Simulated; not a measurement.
# 1T-SnSe₂ bilayer: how its atoms lie

1T-SnSe₂ bilayer; a = 3.835 Å in the plane. Cell and atoms were relaxed with PBE with D3(BJ) dispersion.

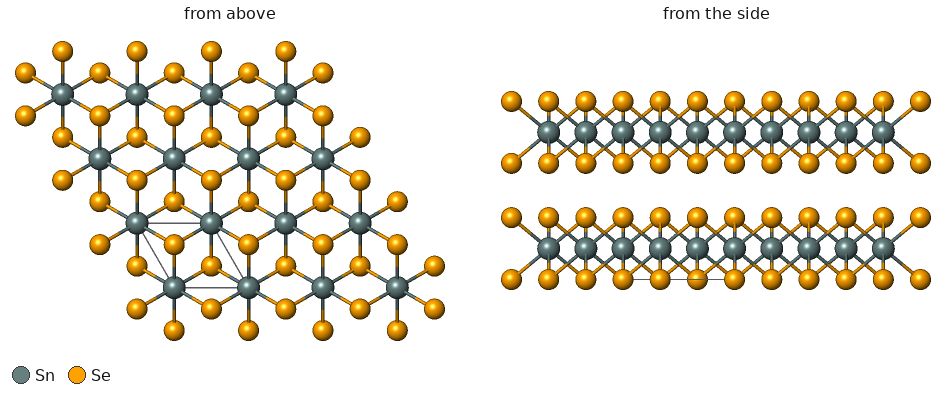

Two layers lie on one another. The gap between them, from the highest nuclei of one to the lowest of the next, measures 2.80 Å, and no bonds cross it. The closest atoms on its two sides are 3.57 Å apart. Each Sn has six Se neighbours, 2.73 Å away, at the corners of an octahedron. Seen from above, the upper and lower neighbours of Sn show at different places, turned by about 60°, which tells the octahedron from a prism.

Run time: 85 s on 4 threads of Arm Neoverse V1, shared host (cell relaxation, PBE-D3(BJ), SnSe2, 6 atoms, k-mesh 12×12×1, cutoff 420 eV).
